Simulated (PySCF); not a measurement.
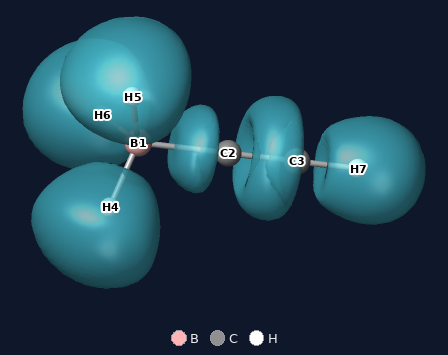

*C2H4B (SMILES [BH3-]C#C) (charge −1). Isosurface of the electron localisation function at 0.75 (cyan), seen at a tilt. Only the valence region is drawn (cores and ρ < 0.01 e/Å³ removed).*

Geometry: GFN2-xTB.

Method: PySCF 2.14.0, PBE0/pcSseg-1, SCF density, gas phase, non-relativistic.

```xyz
7

B    -0.9909    0.0807    0.0100
C     0.5780   -0.0462   -0.0116
C     1.7790   -0.1421   -0.0285
H    -1.4663   -0.5446   -0.9374
H    -1.4257   -0.3802    1.0649
H    -1.3078    1.2663   -0.0802
H     2.8370   -0.2289   -0.0442
```

**Where are the electrons localised?**

At this value the surface marks out one region between bonded B–C atoms (shared pairs), one region between bonded C–C atoms (shared pairs) and four regions around hydrogen nuclei.

Values along some short contacts:
C–C (1.20 Å): the ELF peaks at about 0.85 between the atoms; a multiple bond. C–B (1.57 Å): the ELF peaks at about 1 between the atoms (a covalent bond).

Cost: the PBE0/pcSseg-1 NMR shielding run behind this (7 atoms in its input) took 3.5 s of wall time on one thread of Arm Neoverse V2, with a peak memory of 0.32 GiB. The host was shared with other jobs.
